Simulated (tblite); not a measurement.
C7H13FSi: geometry relaxation

The run: geometry relaxation of C7H13FSi. Method and program: GFN2-xTB geometry optimisation, gas phase (tblite 0.8.0).

It belongs to a series of runs on one base structure; here: H on C replaced by cPr.

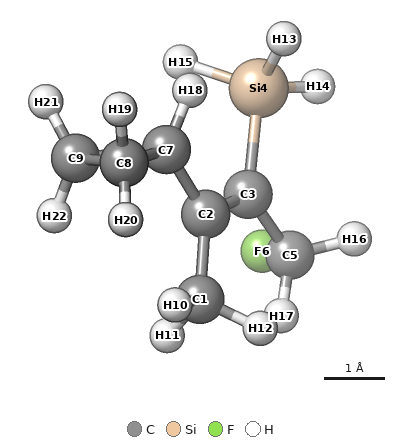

The starting structure (ball-and-stick view, seen at a tilt; atoms are numbered from 1 in the order of the input). Bond lengths as drawn: C–C 1.33 to 1.54 Å, C–F 1.39 Å, C–H 1.08 to 1.14 Å, C–Si 1.87 Å and H–Si 1.45 to 1.46 Å.

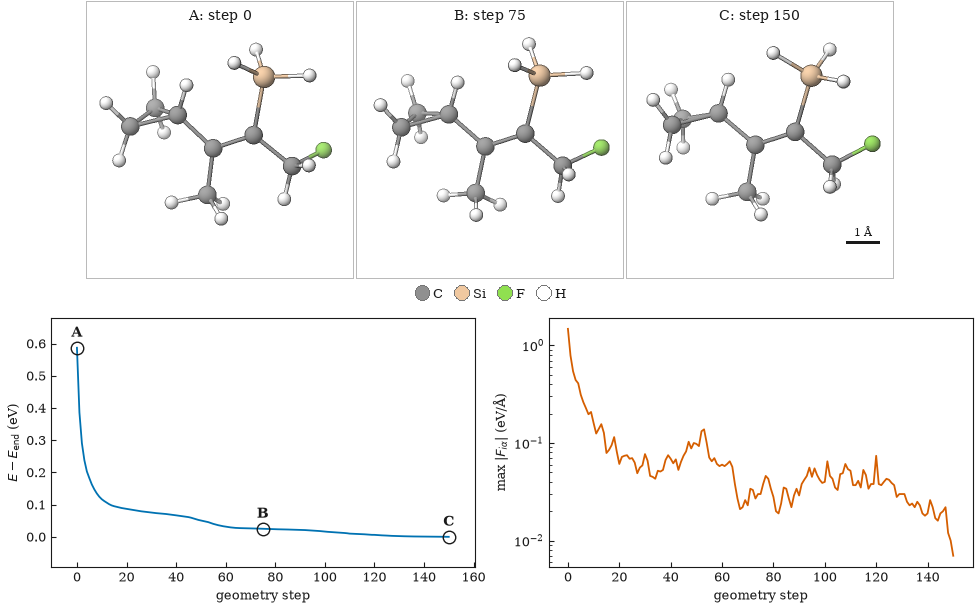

Frames of the relaxation (ball-and-stick view, seen at a tilt) above the curves, on which the letters mark them (steps are counted from 0).

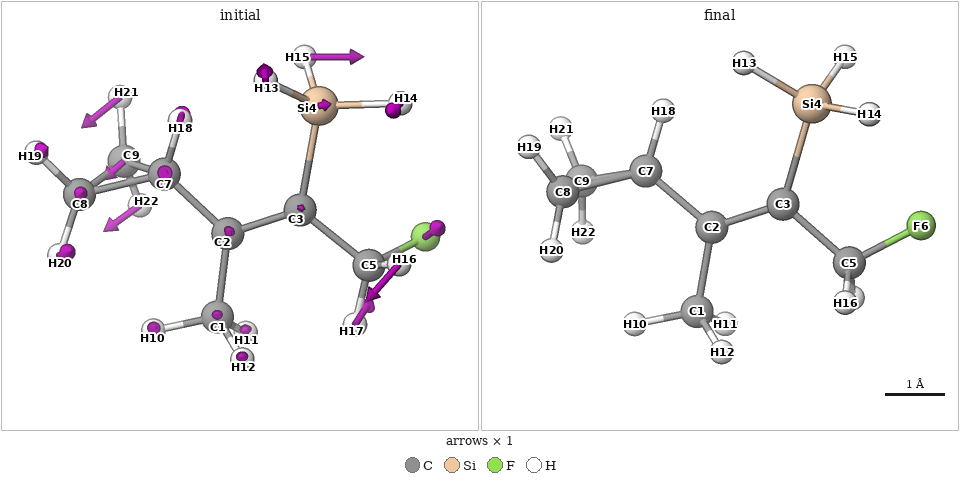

Before (left) and after (right) the relaxation, at one scale (ball-and-stick view, seen at a tilt). The pink arrows give the displacements, at true length. F6 moves most after the best rigid fit: 1.06 Å. Largest moves by element: F 1.06 Å, H 1.04 Å, C 0.51 Å, Si 0.24 Å. Among the contacts that change: C1–H12 1.135 → 1.089 Å, C8–H19 1.123 → 1.079 Å, C7–C9 1.542 → 1.507 Å, C1–H10 1.111 → 1.085 Å. Among the angles that change: C2–C7–C9 112.9° → 122.2°, H21–C9–H22 121.6° → 113.3°, C1–C2–C7 125.0° → 117.6°. The energy falls by 0.587 eV in 150 geometry steps. The largest force component goes from 1.5 to 0.007 eV/Å. (Atoms are counted from 1 in the order of the input.)

The input and output of the run follow.

The input
```
{"job": {"kind": "relax", "xc": "GFN2-xTB", "basis": "xTB"}, "charge": 0, "multiplicity": 1}
C      0.364100    -1.841000    -0.257100
C      0.063900    -0.392100    -0.191400
C     -1.195800    -0.034200     0.038200
Si    -1.668300     1.772300     0.136500
C     -2.287700    -1.047000     0.201000
F     -2.876000    -0.888500     1.454200
C      1.062700     0.688700    -0.328300
C      2.477600     0.431700    -0.724800
C      2.176900     0.615100     0.734700
H      1.383200    -1.970100    -0.679400
H      0.241400    -2.385000     0.690800
H     -0.301400    -2.383000    -0.999800
H     -1.184300     2.527700    -1.006700
H     -3.124500     1.811000     0.192000
H     -1.028700     2.299600     1.336800
H     -3.110900    -0.822500    -0.526200
H     -1.956100    -2.077400     0.149500
H      0.619700     1.681000    -0.511300
H      3.004500     1.298000    -1.207000
H      2.819500    -0.554700    -1.038200
H      2.330800     1.606800     1.228600
H      2.179400    -0.316800     1.306900
```

The first line tells a small driver script what to run in tblite; the rest is the geometry in Å.

Launch command:
```bash
OMP_NUM_THREADS=1 python <driver script> task.json out
```

The program's output
```
step      E/eV     max force
  0    -762.23295    2.202
  1    -762.43386    0.877
  2    -762.52932    0.616
  3    -762.58227    0.483
  4    -762.61688    0.507
  5    -762.63774    0.422
  6    -762.65730    0.318
  7    -762.67249    0.262
  8    -762.68507    0.249
  9    -762.69526    0.257
 10    -762.70308    0.193
 11    -762.70882    0.190
 12    -762.71383    0.176
 13    -762.71867    0.165
 14    -762.72240    0.133
 15    -762.72489    0.094
 16    -762.72687    0.095
 17    -762.72877    0.108
 18    -762.73050    0.123
 19    -762.73190    0.087
 20    -762.73311    0.073
 21    -762.73438    0.081
 22    -762.73569    0.090
 23    -762.73696    0.098
 24    -762.73823    0.092
 25    -762.73955    0.079
 26    -762.74078    0.080
 27    -762.74172    0.071
 28    -762.74246    0.071
 29    -762.74327    0.079
 30    -762.74432    0.083
 31    -762.74546    0.079
 32    -762.74636    0.066
 33    -762.74698    0.061
 34    -762.74754    0.059
 35    -762.74826    0.072
 36    -762.74914    0.072
 37    -762.75008    0.063
 38    -762.75105    0.069
 39    -762.75208    0.077
 40    -762.75320    0.078
 41    -762.75438    0.069
 42    -762.75550    0.074
 43    -762.75649    0.056
 44    -762.75747    0.078
 45    -762.75872    0.098
 46    -762.76048    0.100
 47    -762.76282    0.105
 48    -762.76533    0.111
 49    -762.76748    0.119
 50    -762.76925    0.110
 51    -762.77109    0.099
 52    -762.77291    0.136
 53    -762.77435    0.187
 54    -762.77712    0.128
 55    -762.77970    0.100
 56    -762.78188    0.100
 57    -762.78383    0.105
 58    -762.78547    0.079
 59    -762.78706    0.065
 60    -762.78830    0.070
 61    -762.78957    0.067
 62    -762.79065    0.068
 63    -762.79154    0.067
 64    -762.79219    0.063
 65    -762.79265    0.049
 66    -762.79293    0.030
 67    -762.79309    0.025
 68    -762.79322    0.028
 69    -762.79341    0.033
 70    -762.79363    0.032
 71    -762.79387    0.038
 72    -762.79410    0.037
 73    -762.79437    0.038
 74    -762.79466    0.041
 75    -762.79493    0.039
 76    -762.79520    0.043
 77    -762.79549    0.052
 78    -762.79585    0.049
 79    -762.79618    0.036
 80    -762.79639    0.029
 81    -762.79651    0.022
 82    -762.79662    0.026
 83    -762.79678    0.031
 84    -762.79699    0.045
 85    -762.79721    0.044
 86    -762.79741    0.030
 87    -762.79760    0.024
 88    -762.79780    0.029
 89    -762.79804    0.034
 90    -762.79831    0.035
 91    -762.79860    0.044
 92    -762.79895    0.049
 93    -762.79942    0.049
 94    -762.80001    0.059
 95    -762.80061    0.054
 96    -762.80104    0.069
 97    -762.80157    0.059
 98    -762.80202    0.055
 99    -762.80289    0.046
100    -762.80355    0.049
101    -762.80431    0.066
102    -762.80483    0.046
103    -762.80540    0.046
104    -762.80604    0.051
105    -762.80652    0.046
106    -762.80710    0.051
107    -762.80759    0.049
108    -762.80807    0.063
109    -762.80883    0.057
110    -762.80995    0.056
111    -762.81029    0.042
112    -762.81066    0.039
113    -762.81100    0.049
114    -762.81135    0.047
115    -762.81168    0.055
116    -762.81207    0.048
117    -762.81272    0.037
118    -762.81325    0.049
119    -762.81376    0.047
120    -762.81380    0.078
121    -762.81441    0.040
122    -762.81470    0.039
123    -762.81535    0.044
124    -762.81563    0.050
125    -762.81605    0.054
126    -762.81657    0.040
127    -762.81694    0.040
128    -762.81725    0.034
129    -762.81750    0.036
130    -762.81772    0.033
131    -762.81795    0.037
132    -762.81818    0.030
133    -762.81841    0.024
134    -762.81854    0.025
135    -762.81872    0.024
136    -762.81884    0.025
137    -762.81894    0.025
138    -762.81903    0.024
139    -762.81913    0.022
140    -762.81923    0.024
141    -762.81933    0.032
142    -762.81942    0.028
143    -762.81950    0.019
144    -762.81958    0.019
145    -762.81966    0.024
146    -762.81974    0.023
147    -762.81981    0.025
148    -762.81988    0.014
149    -762.81992    0.012
150    -762.81995    0.009
```

Trajectory as extended XYZ (Å, eV, eV/Å), 5 of the 151 frames kept, from step=0 to step=150
```
22
Properties=species:S:1:pos:R:3:forces:R:3 step=0 energy=-762.23295
C     0.3641   -1.8410   -0.2571    0.9010  -1.3610  -1.4780
C     0.0639   -0.3921   -0.1914   -0.5860   0.2150  -0.1640
C    -1.1958   -0.0342    0.0382   -0.5880   0.2100  -0.2300
Si   -1.6683    1.7723    0.1365   -0.5480   0.0260   0.4260
C    -2.2877   -1.0470    0.2010   -0.7790   0.8190   0.0640
F    -2.8760   -0.8885    1.4542    0.0440  -0.1240  -0.1600
C     1.0627    0.6887   -0.3283    0.2570  -0.6900   0.6010
C     2.4776    0.4317   -0.7248    0.9450   1.2540  -0.1620
C     2.1769    0.6151    0.7347   -0.5940   0.7440  -0.2270
H     1.3832   -1.9701   -0.6794   -0.4510  -0.2300   0.6110
H     0.2414   -2.3850    0.6908    0.3110   0.4150  -0.2340
H    -0.3014   -2.3830   -0.9998    0.6320   0.7320   0.6830
H    -1.1843    2.5277   -1.0067   -0.1350   0.1910  -0.3170
H    -3.1245    1.8110    0.1920   -0.0460   0.1450   0.0160
H    -1.0287    2.2996    1.3368   -0.0680   0.1680   0.1360
H    -3.1109   -0.8225   -0.5262    0.4980  -0.3620   0.3670
H    -1.9561   -2.0774    0.1495   -0.1870  -0.1060  -0.0230
H     0.6197    1.6810   -0.5113    0.6610  -0.8050   0.0050
H     3.0045    1.2980   -1.2070   -0.5010  -1.1140   0.2690
H     2.8195   -0.5547   -1.0382   -0.1760   0.4700  -0.0560
H     2.3308    1.6068    1.2286    0.3280  -1.3950  -0.2860
H     2.1794   -0.3168    1.3069    0.0810   0.8000   0.1600
22
Properties=species:S:1:pos:R:3:forces:R:3 step=38 energy=-762.75105
C     0.4312   -1.8375   -0.2919    0.0020  -0.0210  -0.0040
C     0.0434   -0.3840   -0.1920    0.0300  -0.0150   0.0380
C    -1.2256    0.0027    0.0004    0.0220  -0.0050   0.0130
Si   -1.8160    1.7931    0.1872   -0.0050  -0.0380  -0.0030
C    -2.3382   -0.9945    0.1629   -0.0220   0.0420   0.0040
F    -2.9807   -0.7804    1.3693   -0.0260  -0.0180  -0.0020
C     1.1173    0.6347   -0.2534    0.0320  -0.0200  -0.0380
C     2.5218    0.3802   -0.7316    0.0150   0.0290  -0.0200
C     2.2677    0.5782    0.7248   -0.0120  -0.0040   0.0210
H     1.4800   -1.9614   -0.5417   -0.0310   0.0150   0.0380
H     0.2483   -2.3464    0.6553    0.0070   0.0170  -0.0060
H    -0.1559   -2.3393   -1.0608    0.0370   0.0220  -0.0010
H    -1.4924    2.5472   -1.0324    0.0110  -0.0050   0.0040
H    -3.2707    1.7579    0.3282    0.0160   0.0480   0.0170
H    -1.1953    2.4294    1.3524   -0.0180  -0.0220  -0.0300
H    -3.1012   -0.8475   -0.6111   -0.0100  -0.0500  -0.0120
H    -2.0201   -2.0405    0.1784    0.0090   0.0600  -0.0060
H     0.7374    1.6284   -0.4590    0.0120  -0.0230   0.0140
H     3.0080    1.1787   -1.2715   -0.0200   0.0230  -0.0230
H     2.8163   -0.5963   -1.0836   -0.0430   0.0050  -0.0060
H     2.5920    1.4946    1.1920   -0.0230   0.0270  -0.0030
H     2.3225   -0.2779    1.3774    0.0170  -0.0670   0.0060
22
Properties=species:S:1:pos:R:3:forces:R:3 step=75 energy=-762.79493
C     0.4589   -1.8156   -0.1361    0.0050   0.0050  -0.0090
C     0.0406   -0.3719   -0.0465   -0.0110   0.0000   0.0220
C    -1.2411    0.0042    0.0728   -0.0130  -0.0060  -0.0070
Si   -1.8332    1.8000    0.1917   -0.0230  -0.0110   0.0170
C    -2.3487   -1.0087    0.0945   -0.0130   0.0040   0.0000
F    -3.2906   -0.6934    1.0523   -0.0160   0.0010   0.0170
C     1.1090    0.6476   -0.1019   -0.0090   0.0080   0.0170
C     2.3994    0.4388   -0.8489    0.0000   0.0090  -0.0180
C     2.4094    0.4785    0.6434   -0.0020   0.0050  -0.0010
H     1.5359   -1.9203   -0.0582   -0.0060  -0.0290  -0.0070
H     0.0072   -2.4004    0.6644    0.0170   0.0000  -0.0050
H     0.1414   -2.2450   -1.0868    0.0020  -0.0020   0.0110
H    -1.5433    2.4788   -1.0798    0.0150   0.0000   0.0080
H    -3.2732    1.8280    0.4184   -0.0120   0.0060  -0.0200
H    -1.1544    2.4851    1.2957   -0.0060  -0.0010  -0.0030
H    -2.8858   -1.0150   -0.8627    0.0060   0.0020  -0.0160
H    -2.0194   -2.0253    0.3273    0.0120   0.0140   0.0050
H     0.7233    1.6577   -0.1276   -0.0010   0.0180   0.0010
H     2.8019    1.2833   -1.3863    0.0110   0.0200  -0.0060
H     2.5617   -0.5002   -1.3537    0.0200  -0.0300   0.0160
H     2.8172    1.3487    1.1342    0.0140   0.0040  -0.0070
H     2.5735   -0.4354    1.1929    0.0070  -0.0160  -0.0170
22
Properties=species:S:1:pos:R:3:forces:R:3 step=112 energy=-762.81066
C     0.4444   -1.7993   -0.0897    0.0020  -0.0140   0.0030
C     0.0498   -0.3500    0.0101    0.0030   0.0060   0.0130
C    -1.2354    0.0199    0.1082    0.0250   0.0220  -0.0070
Si   -1.8689    1.8024    0.1734   -0.0030   0.0370   0.0000
C    -2.3176   -1.0187    0.1362   -0.0130   0.0200   0.0180
F    -3.3949   -0.5854    0.8786   -0.0340  -0.0020  -0.0040
C     1.1286    0.6580   -0.0208    0.0160   0.0010   0.0190
C     2.3295    0.4953   -0.9172    0.0100  -0.0050  -0.0010
C     2.4951    0.4020    0.5633   -0.0030   0.0050   0.0000
H     1.5182   -1.9255   -0.1753    0.0000   0.0040  -0.0180
H     0.1163   -2.3423    0.7974   -0.0020  -0.0180  -0.0190
H    -0.0245   -2.2573   -0.9601   -0.0010  -0.0350   0.0180
H    -1.1817    2.6099   -0.8452   -0.0310  -0.0160  -0.0020
H    -3.2966    1.8217   -0.1280    0.0100   0.0030  -0.0070
H    -1.6170    2.3740    1.4996    0.0050  -0.0220  -0.0050
H    -2.7029   -1.2167   -0.8732    0.0050  -0.0100   0.0040
H    -2.0018   -1.9610    0.5946   -0.0060  -0.0010   0.0080
H     0.7633    1.6694    0.0950    0.0140   0.0000   0.0040
H     2.7027    1.3685   -1.4285    0.0000   0.0270   0.0030
H     2.4045   -0.4080   -1.5019    0.0240  -0.0070  -0.0260
H     2.9735    1.2228    1.0768   -0.0090  -0.0220   0.0030
H     2.7049   -0.5601    1.0060   -0.0120   0.0270  -0.0020
22
Properties=species:S:1:pos:R:3:forces:R:3 step=150 energy=-762.81995
C     0.4263   -1.7915   -0.0951    0.0040   0.0000  -0.0020
C     0.0567   -0.3352    0.0046    0.0020   0.0010   0.0010
C    -1.2242    0.0439    0.1229   -0.0010   0.0000   0.0070
Si   -1.9075    1.8075    0.1493   -0.0070   0.0020  -0.0050
C    -2.2928   -1.0080    0.2113   -0.0010  -0.0010  -0.0030
F    -3.4707   -0.4802    0.6912    0.0050   0.0030   0.0000
C     1.1553    0.6523   -0.0032    0.0010   0.0010  -0.0030
C     2.3267    0.5447   -0.9475   -0.0020   0.0040   0.0030
C     2.5327    0.3266    0.5149   -0.0010   0.0010   0.0000
H     1.4531   -1.9249   -0.4199   -0.0030  -0.0060  -0.0010
H     0.3129   -2.2772    0.8756   -0.0050  -0.0010  -0.0060
H    -0.2231   -2.3056   -0.8022    0.0040  -0.0010   0.0050
H    -1.0229    2.7227   -0.5797    0.0000   0.0020  -0.0020
H    -3.1961    1.8189   -0.5384    0.0000   0.0040   0.0020
H    -2.0479    2.2486    1.5380    0.0000  -0.0020   0.0070
H    -2.5294   -1.4342   -0.7732    0.0050  -0.0060   0.0010
H    -2.0253   -1.8174    0.9007   -0.0010   0.0030  -0.0020
H     0.8184    1.6586    0.2021   -0.0050   0.0010   0.0000
H     2.6955    1.4565   -1.3915    0.0030   0.0000  -0.0020
H     2.3759   -0.3049   -1.6114    0.0020  -0.0010   0.0040
H     3.0414    1.0907    1.0829    0.0030  -0.0010  -0.0070
H     2.7347   -0.6725    0.8677   -0.0030  -0.0020   0.0040
```

Results in brief

- outcome: converged
- total energy: −762.8199 eV
- hardware: 1 CPU thread, shared host
- wall time: 2.2 s
- peak memory: 0.18 GiB

Hardware: one thread of Arm Neoverse N1. The machine was shared with other jobs.
